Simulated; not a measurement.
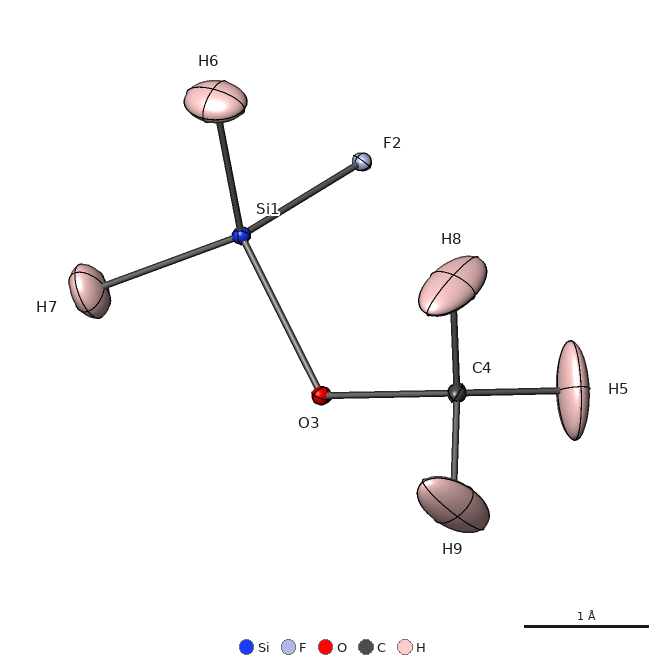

Displacement ellipsoids at the 50 % level, from the internal vibrations of the free molecule (harmonic, no overall translation or rotation; no half-axis is drawn under 0.075 Å). Vibrations computed with RKS PBE0-D4/def2-TZVP. Temperature: 0 K (zero-point motion alone).

### Which atom moves most?

H5, with U_eq = 0.0330 Å².

### Does H8 move more along its bond or across it?

Across it: the root-mean-square amplitude is 0.077 Å along the bond and up to 0.266 Å across, since bending and torsion are softer than stretching.

List U_eq and the three principal root-mean-square amplitudes for each kind of atom.

| atom | U_eq (Å²) | rms amplitudes (Å) |
| --- | --- | --- |
| Si1 | 0.00064 | 0.020, 0.023, 0.032 |
| F2 | 0.0017 | 0.024, 0.028, 0.060 |
| O3 | 0.0021 | 0.029, 0.045, 0.059 |
| C4 | 0.0024 | 0.026, 0.041, 0.068 |
| H5 | 0.0330 | 0.082, 0.155, 0.261 |
| H6 | 0.0190 | 0.088, 0.139, 0.174 |
| H7 | 0.0176 | 0.089, 0.143, 0.157 |
| H8 | 0.0316 | 0.077, 0.135, 0.266 |
| H9 | 0.0328 | 0.089, 0.131, 0.270 |

Cost: the PBE0-D4/def2-TZVP vibrational analysis behind this (9 atoms in its input) needed 58 s (wall time) on 4 threads of Arm Neoverse V1. The command was `dft run in.yaml --threads 4 --pin off --events-out ev --progress --plain --max-ram 9574MiB`. The host was shared with other jobs. The program was a development build.
